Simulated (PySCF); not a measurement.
Geometry relaxation of CHF3

The run: geometry relaxation of CHF3. Method and program: SVWN5/def2-SVP, RKS (PySCF 2.14.0).

The geometry comes from this level: PBE0-D4/def2-TZVP symmetrised. Figures and captions count atoms from 1; the log counts them from 0 in places.

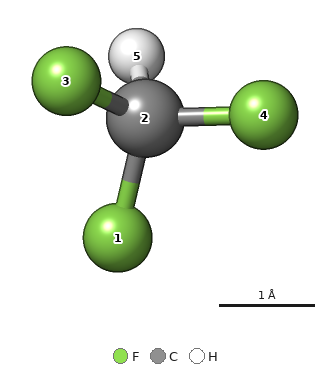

**Figure 1.** The structure as given in the input (ball-and-stick view, seen at a tilt; atoms are numbered from 1 in the order of the input).

## Key numbers

| quantity | value |
| --- | --- |
| outcome | converged |
| total energy | −335.742924 hartree |
| basis functions | 61 |
| HOMO | −9.15 eV |
| LUMO | 1.40 eV |
| zero-point energy | 0.025001 hartree |
| dipole moment | 1.35 D |
| wavenumbers, lowest and highest | 508 and 2992 cm⁻¹ |
| hardware | 1 thread of Arm Neoverse V1, 24 GiB of memory available, shared host |
| wall time | 61 s |
| peak memory | 0.53 GiB |

## Input (calc.py)
```python
# FC(F)F
import numpy
from pyscf import gto, dft, symm
from pyscf.hessian import thermo
from pyscf.geomopt.geometric_solver import kernel as optimise

mol = gto.Mole()
mol.atom = '''
F     -1.078195    -0.087194     2.104165
C      0.222377     0.642601     0.077740
F      2.164553    -0.926359    -0.232767
F     -1.274346     0.470372    -1.937113
H      0.892984     2.581177     0.312160
'''
mol.basis = 'def2-svp'
mol.max_memory = 1860
mol.verbose = 3
mol.unit = 'bohr'
mol.build()

mf = dft.RKS(mol, xc='svwn')
mf.grids.level = 4
mf.conv_tol = 1e-10
converged, mol_eq = optimise(mf, maxsteps=80)
print('converged:', converged)
print(mol_eq.tostring())

mf.reset(mol_eq)
mol = mol_eq
mf.kernel()
e_final = mf.e_tot
print(f'total energy: {e_final:.8f} hartree')
hess = mf.Hessian().kernel()
modes = thermo.harmonic_analysis(mol, hess)
print('frequencies (1/cm)', numpy.round(modes['freq_wavenumber'], 1))
symm.geom.TOLERANCE = 1e-3  # for the symmetry number
th = thermo.thermo(mf, modes['freq_au'], 298.15, 101325)
thermo.dump_thermo(mol, th)
```

Launch command:
```bash
OMP_NUM_THREADS=1 python calc.py
```

## Output
```
#|     Arguments passed to driver run_optimizer():      |#
customengine              <pyscf.geomopt.geometric_solver.PySCFEngine object>
maxiter                   80
----------------------------------------------------------
Custom engine selected.
Bonds will be generated from interatomic distances less than 1.20 times sum of covalent radii
15 internal coordinates being used (instead of 15 Cartesians)
Internal coordinate system (atoms numbered from 1):
Distance 1-2
Distance 2-3
Distance 2-4
Distance 2-5
Angle 1-2-3
Angle 1-2-4
Angle 1-2-5
Angle 3-2-4
Angle 3-2-5
Angle 4-2-5
Translation-X 1-5
Translation-Y 1-5
Translation-Z 1-5
Rotation-A 1-5
Rotation-B 1-5
Rotation-C 1-5
<class 'geometric.internal.Distance'> : 4
<class 'geometric.internal.Angle'> : 6
<class 'geometric.internal.TranslationX'> : 1
<class 'geometric.internal.TranslationY'> : 1
<class 'geometric.internal.TranslationZ'> : 1
<class 'geometric.internal.RotationA'> : 1
<class 'geometric.internal.RotationB'> : 1
<class 'geometric.internal.RotationC'> : 1
> ===== Optimization Info: ====
> Job type: Energy minimization
> Maximum number of optimization cycles: 80
> Initial / maximum trust radius (Angstrom): 0.100 / 0.300
> Convergence Criteria:
> Will converge when all 5 criteria are reached:
>  |Delta-E| < 1.00e-06
>  RMS-Grad  < 3.00e-04
>  Max-Grad  < 4.50e-04
>  RMS-Disp  < 1.20e-03
>  Max-Disp  < 1.80e-03
> === End Optimization Info ===

Geometry optimization cycle 1
Cartesian coordinates (Angstrom)
 Atom        New coordinates             dX        dY        dZ
   F  -0.570556  -0.046141   1.113476    0.000000  0.000000  0.000000
   C   0.117677   0.340050   0.041138    0.000000  0.000000  0.000000
   F   1.145432  -0.490208  -0.123175    0.000000  0.000000  0.000000
   F  -0.674355   0.248910  -1.025076    0.000000  0.000000  0.000000
   H   0.472547   1.365900   0.165188    0.000000  0.000000  0.000000
converged SCF energy = -335.742467208103
--------------- RKS_Scanner gradients ---------------
         x                y                z
0 F    -0.0023722398    -0.0013566701     0.0036699691
1 C     0.0068566722     0.0198127373     0.0023524155
2 F     0.0034950222    -0.0028596122    -0.0005422119
3 F    -0.0026693483    -0.0003065685    -0.0035873054
4 H    -0.0053141819    -0.0152998076    -0.0018802059
----------------------------------------------
cycle 1: E = -335.742467208  dE = -335.742  norm(grad) = 0.0277968
Step    0 : Gradient = 1.243e-02/2.110e-02 (rms/max) Energy = -335.7424672081
Hessian Eigenvalues: 5.00000e-02 5.00000e-02 5.00000e-02 ... 5.91682e-01 5.91778e-01 5.91932e-01

Geometry optimization cycle 2
Cartesian coordinates (Angstrom)
 Atom        New coordinates             dX        dY        dZ
   F  -0.570116  -0.050300   1.109540    0.000440 -0.004159 -0.003936
   C   0.115761   0.334603   0.040303   -0.001916 -0.005447 -0.000835
   F   1.140457  -0.492964  -0.123789   -0.004975 -0.002756 -0.000614
   F  -0.674045   0.243857  -1.022594    0.000310 -0.005053  0.002482
   H   0.478904   1.383839   0.167421    0.006357  0.017939  0.002233
converged SCF energy = -335.742917573788
--------------- RKS_Scanner gradients ---------------
         x                y                z
0 F    -0.0005924592    -0.0006675788     0.0006537220
1 C     0.0008582662     0.0024991683     0.0002837766
2 F     0.0005191637    -0.0009510364    -0.0001407477
3 F    -0.0006493082    -0.0004797286    -0.0007404536
4 H    -0.0001398194    -0.0004111812    -0.0000432758
----------------------------------------------
cycle 2: E = -335.742917574  dE = -0.000450366  norm(grad) = 0.00329717
Step    1 : Displace = 9.984e-03/1.907e-02 (rms/max) Trust = 1.000e-01 (=) Grad = 1.475e-03/2.658e-03 (rms/max) E (change) = -335.7429175738 (-4.504e-04) Quality = 1.030
Hessian Eigenvalues: 4.99979e-02 5.00000e-02 5.00000e-02 ... 5.70067e-01 5.91725e-01 5.91872e-01

Geometry optimization cycle 3
Cartesian coordinates (Angstrom)
 Atom        New coordinates             dX        dY        dZ
   F  -0.569591  -0.049140   1.109827    0.000525  0.001160  0.000287
   C   0.115067   0.332519   0.039914   -0.000694 -0.002084 -0.000390
   F   1.141078  -0.491802  -0.124133    0.000622  0.001162 -0.000344
   F  -0.673929   0.245306  -1.022619    0.000115  0.001449 -0.000025
   H   0.478570   1.382738   0.167157   -0.000334 -0.001101 -0.000264
converged SCF energy = -335.742922694467
--------------- RKS_Scanner gradients ---------------
         x                y                z
0 F    -0.0000723063     0.0001990544     0.0002862045
1 C    -0.0002064828    -0.0006007977    -0.0000818508
2 F     0.0003381643     0.0000943880     0.0000049577
3 F    -0.0000732844     0.0002610028    -0.0002025126
4 H     0.0000085446     0.0000345588     0.0000055530
----------------------------------------------
cycle 3: E = -335.742922694  dE = -5.12068e-06  norm(grad) = 0.000880993
Step    2 : Displace = 1.524e-03/2.335e-03 (rms/max) Trust = 1.414e-01 (+) Grad = 3.940e-04/6.405e-04 (rms/max) E (change) = -335.7429226945 (-5.121e-06) Quality = 0.697
Hessian Eigenvalues: 4.98676e-02 5.00000e-02 5.00000e-02 ... 4.76297e-01 5.91728e-01 5.91891e-01

Geometry optimization cycle 4
Cartesian coordinates (Angstrom)
 Atom        New coordinates             dX        dY        dZ
   F  -0.569209  -0.049601   1.109124    0.000381 -0.000461 -0.000702
   C   0.115351   0.333315   0.039886    0.000285  0.000796 -0.000028
   F   1.140274  -0.491931  -0.124492   -0.000804 -0.000129 -0.000359
   F  -0.673872   0.244897  -1.022106    0.000057 -0.000409  0.000513
   H   0.478892   1.383477   0.167158    0.000322  0.000739  0.000002
converged SCF energy = -335.742923745247
--------------- RKS_Scanner gradients ---------------
         x                y                z
0 F     0.0000458221    -0.0000002351    -0.0001074763
1 C    -0.0000158161    -0.0000465392    -0.0000065564
2 F    -0.0001130414     0.0000410831     0.0000213602
3 F     0.0000704963    -0.0000348435     0.0001005740
4 H     0.0000076658     0.0000289717     0.0000047814
----------------------------------------------
cycle 4: E = -335.742923745  dE = -1.05078e-06  norm(grad) = 0.000219664
Step    3 : Displace = 7.899e-04/8.404e-04 (rms/max) Trust = 1.414e-01 (=) Grad = 9.824e-05/1.277e-04 (rms/max) E (change) = -335.7429237452 (-1.051e-06) Quality = 0.837
Hessian Eigenvalues: 4.92742e-02 5.00000e-02 5.00000e-02 ... 5.44753e-01 5.91739e-01 5.91868e-01

Geometry optimization cycle 5
Cartesian coordinates (Angstrom)
 Atom        New coordinates             dX        dY        dZ
   F  -0.569036  -0.049538   1.109230    0.000173  0.000064  0.000105
   C   0.115385   0.333389   0.039769    0.000034  0.000074 -0.000116
   F   1.140427  -0.491837  -0.124858    0.000154  0.000094 -0.000366
   F  -0.674070   0.245195  -1.022210   -0.000198  0.000297 -0.000104
   H   0.478950   1.383468   0.167073    0.000058 -0.000009 -0.000086
converged SCF energy = -335.74292379474
--------------- RKS_Scanner gradients ---------------
         x                y                z
0 F    -0.0000089834    -0.0000037282     0.0000033581
1 C     0.0000036426     0.0000111796     0.0000021229
2 F     0.0000015603    -0.0000064801     0.0000101809
3 F     0.0000017978    -0.0000090268    -0.0000044053
4 H    -0.0000029255    -0.0000037331     0.0000013952
----------------------------------------------
cycle 5: E = -335.742923795  dE = -4.94928e-08  norm(grad) = 2.29189e-05
```

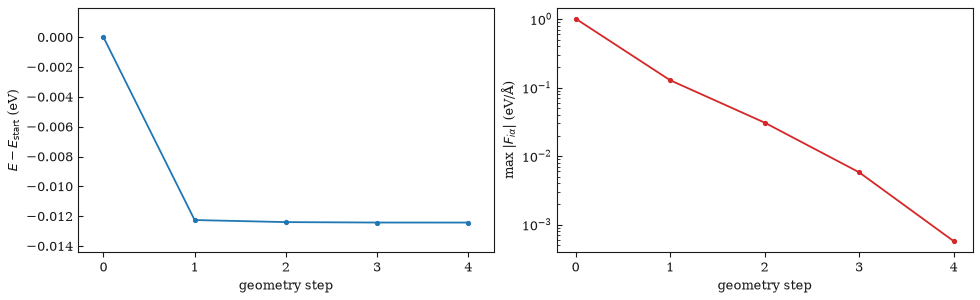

**Figure 2.** Progress of the relaxation, step by step (steps are counted from 0).

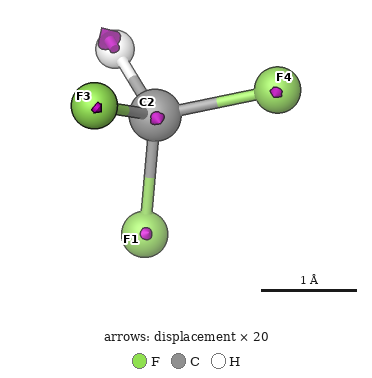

**Figure 3.** The starting structure with the displacements as pink arrows, magnified 20 times (ball-and-stick view, seen at a tilt). The two geometries are laid on each other by the best rigid fit. After 4 geometry steps the energy has fallen by 0.012 eV. Largest force component: 1 eV/Å at the start, 0.00057 eV/Å at the end. H5 moves most after the best rigid fit: 0.018 Å. Largest moves by element: H 0.018 Å, C 0.008 Å, F 0.005 Å. Among the contacts that change: C2–H5 1.093 → 1.119 Å, C2–F3 1.331 → 1.326 Å. (Atoms are counted from 1 in the order of the input.)

```
Step    4 : Displace = 1.273e-04/1.561e-04 (rms/max) Trust = 2.000e-01 (+) Grad = 1.025e-05/1.217e-05 (rms/max) E (change) = -335.7429237947 (-4.949e-08) Quality = 0.832
Hessian Eigenvalues: 4.92742e-02 5.00000e-02 5.00000e-02 ... 5.44753e-01 5.91739e-01 5.91868e-01
Converged! =D

converged: True
F          -0.56903601       -0.04953750        1.10922972
C           0.11538501        0.33338899        0.03976949
F           1.14042747       -0.49183672       -0.12485763
F          -0.67407028        0.24519455       -1.02221016
H           0.47894991        1.38346826        0.16707265
converged SCF energy = -335.742923794726
total energy: -335.74292379 hartree
frequencies (1/cm) [ 508.3  508.8  707.4 1161.5 1189.4 1189.5 1358.8 1358.8 2991.7]
temperature 298.1500 [K]
pressure 101325.00 [Pa]
Rotational constants [GHz] 10.43799 10.43779 5.73191
Symmetry number 3
Zero-point energy (ZPE) 0.02500 [Eh]   65639.723 [J/mol]
                           tot       elec      trans        rot        vib
Entropy [J/mol/K]       259.321      0.000    161.734     90.268      7.319
Cv [J/mol/K]             42.416      0.000     12.472     12.472     17.472
Cp [J/mol/K]             50.730      0.000     20.786     12.472     17.472
Internal energy [J/mol]                      3718.434   3718.434  67261.120
Internal energy [Eh]   -335.71447  -335.74292
Enthalpy [J/mol]                             6197.391   3718.434  67261.120
Enthalpy [Eh]          -335.71353
Gibbs free energy [J/mol]                  -42023.681 -23194.970  65079.074
Gibbs free energy [Eh] -335.74298
```

## Trajectory as extended XYZ (Å, eV, eV/Å), 5 frames, from step=0 to step=4
```
5
Properties=species:S:1:pos:R:3:forces:R:3 step=0 energy=-9136.01795
F    -0.5706   -0.0461    1.1135    0.1220   0.0698  -0.1887
C     0.1177    0.3401    0.0411   -0.3526  -1.0188  -0.1210
F     1.1454   -0.4902   -0.1232   -0.1797   0.1470   0.0279
F    -0.6744    0.2489   -1.0251    0.1373   0.0158   0.1845
H     0.4725    1.3659    0.1652    0.2733   0.7867   0.0967
5
Properties=species:S:1:pos:R:3:forces:R:3 step=1 energy=-9136.03021
F    -0.5701   -0.0503    1.1095    0.0305   0.0343  -0.0336
C     0.1158    0.3346    0.0403   -0.0441  -0.1285  -0.0146
F     1.1405   -0.4930   -0.1238   -0.0267   0.0489   0.0072
F    -0.6740    0.2439   -1.0226    0.0334   0.0247   0.0381
H     0.4789    1.3838    0.1674    0.0072   0.0211   0.0022
5
Properties=species:S:1:pos:R:3:forces:R:3 step=2 energy=-9136.03035
F    -0.5696   -0.0491    1.1098    0.0037  -0.0102  -0.0147
C     0.1151    0.3325    0.0399    0.0106   0.0309   0.0042
F     1.1411   -0.4918   -0.1241   -0.0174  -0.0049  -0.0003
F    -0.6739    0.2453   -1.0226    0.0038  -0.0134   0.0104
H     0.4786    1.3827    0.1672   -0.0004  -0.0018  -0.0003
5
Properties=species:S:1:pos:R:3:forces:R:3 step=3 energy=-9136.03038
F    -0.5692   -0.0496    1.1091   -0.0024   0.0000   0.0055
C     0.1154    0.3333    0.0399    0.0008   0.0024   0.0003
F     1.1403   -0.4919   -0.1245    0.0058  -0.0021  -0.0011
F    -0.6739    0.2449   -1.0221   -0.0036   0.0018  -0.0052
H     0.4789    1.3835    0.1672   -0.0004  -0.0015  -0.0002
5
Properties=species:S:1:pos:R:3:forces:R:3 step=4 energy=-9136.03038
F    -0.5690   -0.0495    1.1092    0.0005   0.0002  -0.0002
C     0.1154    0.3334    0.0398   -0.0002  -0.0006  -0.0001
F     1.1404   -0.4918   -0.1249   -0.0001   0.0003  -0.0005
F    -0.6741    0.2452   -1.0222   -0.0001   0.0005   0.0002
H     0.4789    1.3835    0.1671    0.0001   0.0002  -0.0001
```

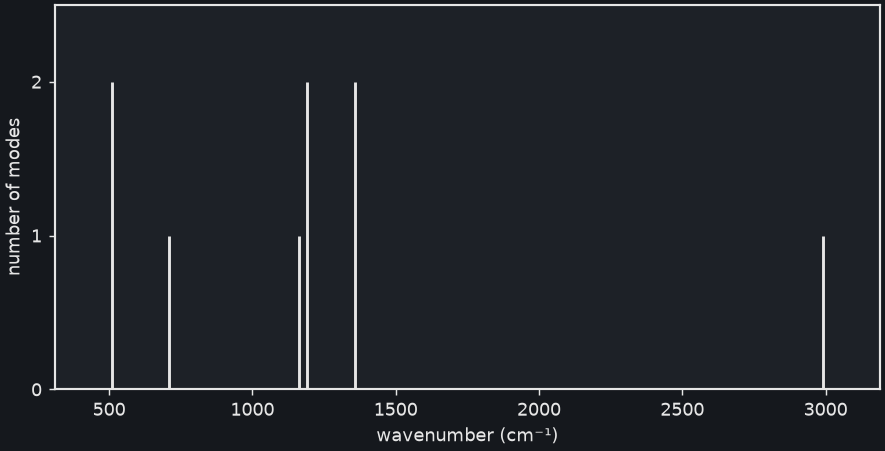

**Figure 4.** Harmonic vibrational wavenumbers from the force constants; neighbouring modes closer than 11 cm⁻¹ are counted in one stick. 9 modes from 508 to 2992 cm⁻¹, none imaginary.

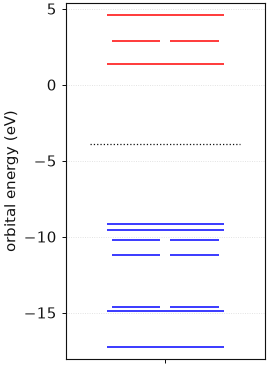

**Figure 5.** Orbital energies near the frontier; the dotted line parts filled from empty levels, and levels within 0.02 eV of each other stand side by side. Highest filled −9.15 eV, lowest empty 1.40 eV, 10.55 eV apart.
